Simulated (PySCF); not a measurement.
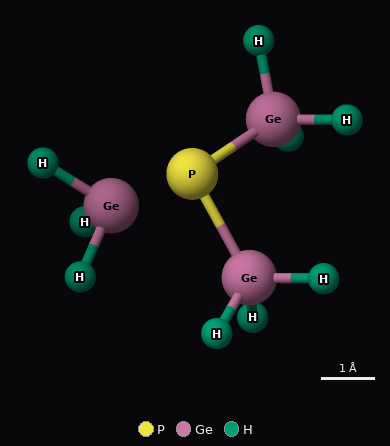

Fig. 1: The input geometry (ball-and-stick view, seen at a tilt). Sticks mark near contacts.

**Geometry relaxation of Ge₃PH₉ (charge −1)**

- system: Ge₃PH₉, charge −1, multiplicity 2
- method: PBE0-D3(BJ)/def2-SVP geometry optimisation, gas phase (PySCF 2.14.0)

What the program printed:
```
step   0  E = -6575.96692434  max force = 0.022753
step   1  E = -6575.97656045  max force = 0.014480
step   2  E = -6575.97811012  max force = 0.003092
step   3  E = -6575.97827109  max force = 0.000656
step   4  E = -6575.97831033  max force = 0.000507
step   5  E = -6575.97834638  max force = 0.000756
step   6  E = -6575.97840279  max force = 0.000909
step   7  E = -6575.97846923  max force = 0.001066
step   8  E = -6575.97852417  max force = 0.000622
step   9  E = -6575.97856529  max force = 0.000462
step  10  E = -6575.97859269  max force = 0.000452
step  11  E = -6575.97860981  max force = 0.000494
step  12  E = -6575.97862469  max force = 0.000329
optimisation converged
```

Trajectory as extended XYZ (Å, eV, eV/Å), 8 of the 13 frames kept, from step=0 to step=12:
```
13
Properties=species:S:1:pos:R:3:forces:R:3 step=0 energy=-178941.17443
P    -0.1745   -1.3211   -0.5493   -0.5864   0.0785   0.1269
Ge   -0.7288   -0.2120    2.0074   -0.6982   0.1701   1.1700
Ge    1.9075   -0.5200   -0.5584    1.0157   0.0017   0.3603
Ge   -0.9662    0.5746   -1.5421   -0.8905  -0.2553   0.1303
H    -0.9801   -1.5421    2.8279    0.2576  -0.1775  -0.2003
H    -2.2741    0.0481    1.7643    0.1014   0.0562  -0.3536
H    -0.7096    0.7320    3.3953    0.2926  -0.1215  -0.5438
H     2.3335    0.7341    0.2230   -0.2779   0.3220   0.2527
H     2.9061   -1.5546   -0.0041    0.0718  -0.3441   0.1432
H     2.5117   -0.2177   -1.9207    0.0637   0.0607  -0.7699
H    -0.3262    0.9534   -2.8456    0.6608   0.1101  -0.8685
H    -2.4393    0.3970   -1.9763   -0.2208  -0.2219   0.0168
H    -1.0497    1.9110   -0.8139    0.2103   0.3209   0.5359
13
Properties=species:S:1:pos:R:3:forces:R:3 step=2 energy=-178941.47881
P    -0.1875   -1.1955   -0.5505   -0.0437  -0.0608  -0.0144
Ge   -0.8275   -0.2397    2.1211    0.0865   0.1354   0.1194
Ge    1.9778   -0.4682   -0.5819    0.0514   0.0506  -0.0027
Ge   -1.0135    0.6493   -1.6142    0.0135   0.0514  -0.0066
H    -0.8912   -1.6661    2.7821   -0.0052   0.0155   0.0053
H    -2.3436    0.0180    1.7812    0.0312  -0.0001   0.0179
H    -0.6421    0.6965    3.4400   -0.0729  -0.1452  -0.1590
H     2.2887    0.8318    0.2131   -0.0078   0.0048  -0.0012
H     2.9137   -1.5560    0.0134   -0.0011  -0.0169   0.0196
H     2.5354   -0.2033   -2.0158   -0.0256  -0.0160   0.0127
H    -0.2822    1.0074   -2.9453   -0.0066  -0.0122   0.0207
H    -2.4952    0.4144   -2.0137   -0.0241  -0.0078  -0.0034
H    -1.0073    1.9659   -0.7839    0.0043   0.0014  -0.0083
13
Properties=species:S:1:pos:R:3:forces:R:3 step=3 energy=-178941.48319
P    -0.1976   -1.2034   -0.5561   -0.0120  -0.0160   0.0084
Ge   -0.8122   -0.2338    2.1192    0.0062   0.0120   0.0181
Ge    1.9681   -0.4693   -0.5770    0.0288   0.0198   0.0073
Ge   -1.0175    0.6498   -1.6127   -0.0071   0.0226   0.0048
H    -0.8831   -1.6600    2.7797    0.0085   0.0015  -0.0021
H    -2.3279    0.0204    1.7782    0.0185   0.0051  -0.0040
H    -0.6527    0.6854    3.4348   -0.0136  -0.0290  -0.0337
H     2.2717    0.8363    0.2109   -0.0105   0.0026  -0.0021
H     2.9030   -1.5532    0.0291   -0.0067  -0.0047   0.0145
H     2.5280   -0.2130   -2.0100   -0.0066  -0.0112  -0.0077
H    -0.2836    1.0078   -2.9406    0.0013  -0.0062  -0.0030
H    -2.5005    0.4197   -2.0142   -0.0093  -0.0011  -0.0003
H    -1.0059    1.9639   -0.7800    0.0026   0.0045  -0.0002
13
Properties=species:S:1:pos:R:3:forces:R:3 step=5 energy=-178941.48524
P    -0.2126   -1.2046   -0.5618    0.0144   0.0236   0.0025
Ge   -0.7932   -0.2387    2.1106   -0.0214  -0.0389  -0.0359
Ge    1.9546   -0.4662   -0.5657   -0.0187  -0.0144   0.0067
Ge   -1.0295    0.6613   -1.6037   -0.0043  -0.0130   0.0148
H    -0.8667   -1.6661    2.7677    0.0017  -0.0034  -0.0056
H    -2.3043    0.0200    1.7589   -0.0032  -0.0014  -0.0052
H    -0.6556    0.6714    3.4266    0.0196   0.0293   0.0384
H     2.2353    0.8640    0.1876    0.0007   0.0067  -0.0103
H     2.8746   -1.5317    0.0946   -0.0047   0.0099   0.0026
H     2.5358   -0.2580   -1.9982    0.0094  -0.0051  -0.0002
H    -0.2913    1.0270   -2.9269   -0.0016   0.0004  -0.0079
H    -2.5130    0.4365   -2.0099    0.0065   0.0050   0.0025
H    -1.0145    1.9672   -0.7581    0.0016   0.0012  -0.0024
13
Properties=species:S:1:pos:R:3:forces:R:3 step=7 energy=-178941.48859
P    -0.2325   -1.1977   -0.5948    0.0091   0.0221  -0.0051
Ge   -0.7673   -0.2671    2.0857    0.0013   0.0000  -0.0092
Ge    1.9308   -0.4484   -0.5450   -0.0548  -0.0260   0.0161
Ge   -1.0522    0.6969   -1.5815    0.0119  -0.0180   0.0118
H    -0.8478   -1.7009    2.7259   -0.0165  -0.0075  -0.0016
H    -2.2704    0.0126    1.7228   -0.0249  -0.0071   0.0152
H    -0.6334    0.6315    3.4161    0.0205   0.0005   0.0052
H     2.1487    0.9663    0.0578    0.0179   0.0113  -0.0157
H     2.7943   -1.4223    0.3031    0.0140   0.0126  -0.0043
H     2.6090   -0.4142   -1.9500    0.0174   0.0067   0.0027
H    -0.3147    1.1079   -2.8925   -0.0052   0.0032  -0.0035
H    -2.5351    0.4855   -1.9963    0.0047   0.0008  -0.0010
H    -1.0362    1.9702   -0.6879    0.0046   0.0012  -0.0105
13
Properties=species:S:1:pos:R:3:forces:R:3 step=9 energy=-178941.49120
P    -0.2353   -1.1870   -0.6287   -0.0138  -0.0132  -0.0036
Ge   -0.7662   -0.2945    2.0703    0.0124   0.0196   0.0196
Ge    1.9199   -0.4242   -0.5294    0.0011   0.0076   0.0044
Ge   -1.0557    0.7223   -1.5803    0.0061   0.0113  -0.0036
H    -0.8628   -1.7372    2.6888   -0.0081  -0.0029  -0.0008
H    -2.2715    0.0102    1.7324   -0.0051  -0.0003   0.0131
H    -0.5939    0.5833    3.4134   -0.0008  -0.0238  -0.0215
H     2.1032    1.0465   -0.0636    0.0032   0.0027   0.0020
H     2.7454   -1.3019    0.4497    0.0068   0.0037   0.0027
H     2.6811   -0.5138   -1.8905   -0.0034   0.0004  -0.0014
H    -0.3275    1.1639   -2.8870    0.0005  -0.0044  -0.0007
H    -2.5397    0.5194   -1.9945   -0.0022  -0.0043  -0.0009
H    -1.0344    1.9762   -0.6604    0.0034   0.0035  -0.0094
13
Properties=species:S:1:pos:R:3:forces:R:3 step=10 energy=-178941.49194
P    -0.2346   -1.1833   -0.6352   -0.0101  -0.0158   0.0015
Ge   -0.7710   -0.3006    2.0718    0.0029   0.0067   0.0118
Ge    1.9179   -0.4140   -0.5250    0.0232   0.0186  -0.0029
Ge   -1.0501    0.7251   -1.5914   -0.0021   0.0121  -0.0065
H    -0.8763   -1.7470    2.6811    0.0011  -0.0010  -0.0018
H    -2.2788    0.0139    1.7510    0.0071   0.0045   0.0041
H    -0.5792    0.5650    3.4177   -0.0043  -0.0145  -0.0077
H     2.0962    1.0618   -0.0720   -0.0065  -0.0015   0.0064
H     2.7467   -1.2782    0.4633   -0.0038  -0.0014   0.0049
H     2.6880   -0.5085   -1.8812   -0.0089  -0.0040  -0.0021
H    -0.3259    1.1590   -2.9028    0.0029  -0.0055  -0.0021
H    -2.5360    0.5241   -1.9993   -0.0029  -0.0012  -0.0007
H    -1.0206    1.9840   -0.6786    0.0015   0.0031  -0.0049
13
Properties=species:S:1:pos:R:3:forces:R:3 step=12 energy=-178941.49282
P    -0.2397   -1.1752   -0.6421    0.0039   0.0054   0.0048
Ge   -0.7707   -0.3119    2.0769   -0.0076  -0.0105  -0.0084
Ge    1.9079   -0.3907   -0.5126    0.0123   0.0041  -0.0030
Ge   -1.0450    0.7293   -1.6168   -0.0044  -0.0078  -0.0020
H    -0.8927   -1.7666    2.6630    0.0052   0.0006  -0.0039
H    -2.2773    0.0282    1.7776    0.0075   0.0054  -0.0056
H    -0.5552    0.5253    3.4337    0.0011   0.0046   0.0169
H     2.0695    1.0882   -0.0640   -0.0062  -0.0012   0.0021
H     2.7363   -1.2428    0.4868   -0.0078  -0.0033   0.0004
H     2.6873   -0.4860   -1.8635   -0.0026  -0.0005   0.0004
H    -0.3258    1.1344   -2.9402    0.0004  -0.0014  -0.0024
H    -2.5361    0.5362   -2.0106    0.0004   0.0037  -0.0003
H    -0.9939    2.0031   -0.7260   -0.0023   0.0010   0.0009
```

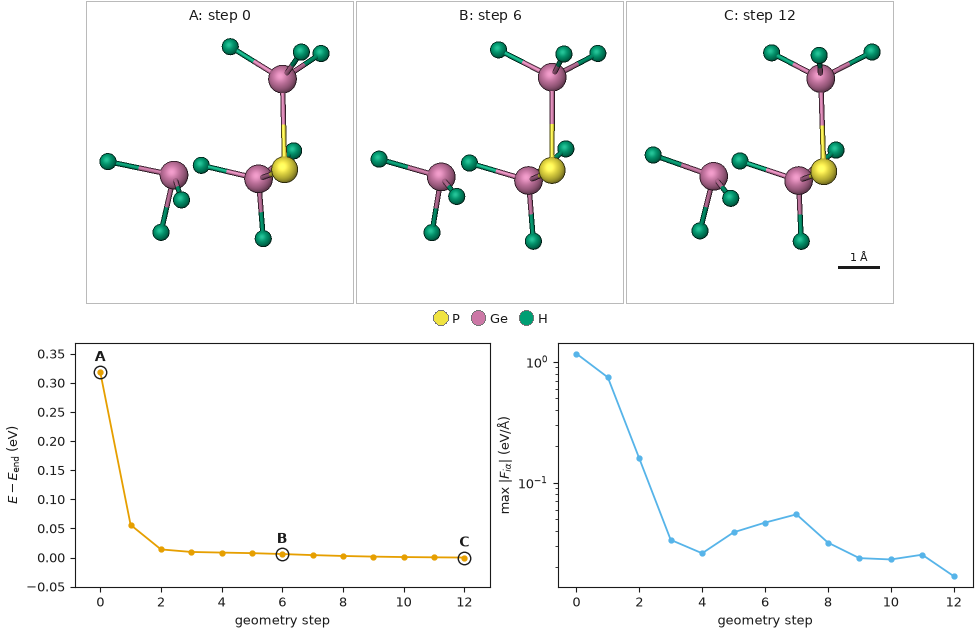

Fig. 2: Frames of the relaxation (ball-and-stick view, seen at a tilt) above the curves, on which the letters mark them (steps are counted from 0).

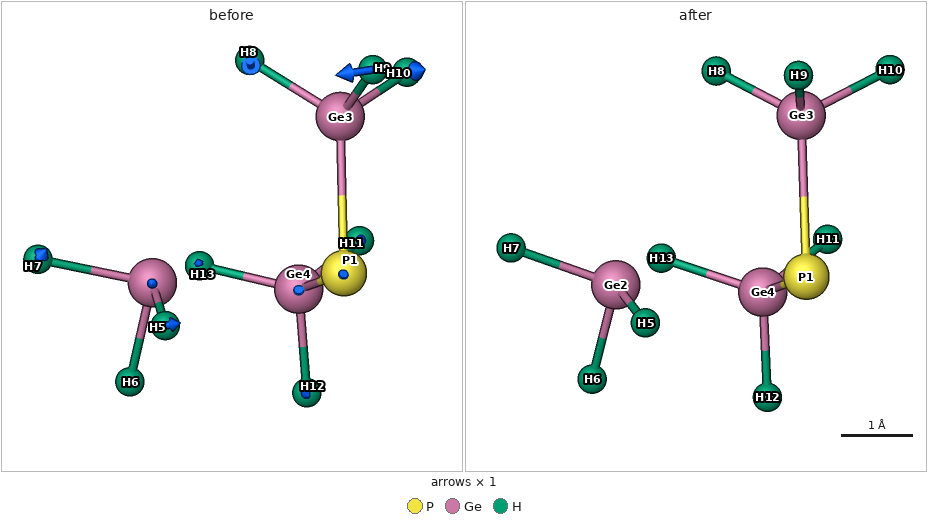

Fig. 3: Before (left) and after (right) the relaxation, at one scale (ball-and-stick view, seen at a tilt). The blue arrows give the displacements, at true length. The largest move after the best rigid fit is that of H9, 0.57 Å. By element the largest moves are H 0.57 Å, Ge 0.13 Å, P 0.13 Å. Among the contacts that change: Ge2–H7 1.679 → 1.609 Å, P1–Ge3 2.231 → 2.290 Å, Ge4–H11 1.501 → 1.560 Å, Ge3–H10 1.521 → 1.563 Å. Among the angles that change: H5–Ge2–H6 93.6° → 101.3°, H5–Ge2–H7 92.6° → 100.2°, P1–Ge4–H13 122.7° → 115.2°. After 12 geometry steps the energy has fallen by 0.318 eV. Largest force component: 1.2 eV/Å at the start, 0.017 eV/Å at the end. (Atoms are counted from 1 in the order of the input.)

The run was set up as follows.

Input:
```
{"job": {"xc": "PBE0", "basis": "def2-SVP", "d3": "d3bj", "grid": 2, "kind": "geom", "shake": 0.01}, "charge": -1, "multiplicity": 2}
P     -0.174472    -1.321102    -0.549307
Ge    -0.728774    -0.211977     2.007364
Ge     1.907491    -0.520023    -0.558432
Ge    -0.966217     0.574644    -1.542114
H     -0.980118    -1.542064     2.827895
H     -2.274125     0.048069     1.764274
H     -0.709615     0.732027     3.395286
H      2.333478     0.734059     0.222994
H      2.906071    -1.554609    -0.004095
H      2.511697    -0.217705    -1.920734
H     -0.326178     0.953385    -2.845617
H     -2.439335     0.396966    -1.976256
H     -1.049694     1.910959    -0.813856
```

The first line tells a small driver script what to run in PySCF; the rest is the geometry in Å.

Command:
```bash
OMP_NUM_THREADS=1 python <driver script> task.json out
```

Key numbers:

| quantity | value |
| --- | --- |
| outcome | converged |
| total energy | −6575.978625 hartree |
| ⟨S²⟩ | 0.755 |
| point group | C1 |
| hardware | 1 CPU thread, shared host |
| wall time | 4.4 min |
| peak memory | 0.89 GiB |

Hardware used: one thread of Intel Xeon 6975P-C. The machine was shared with other jobs.
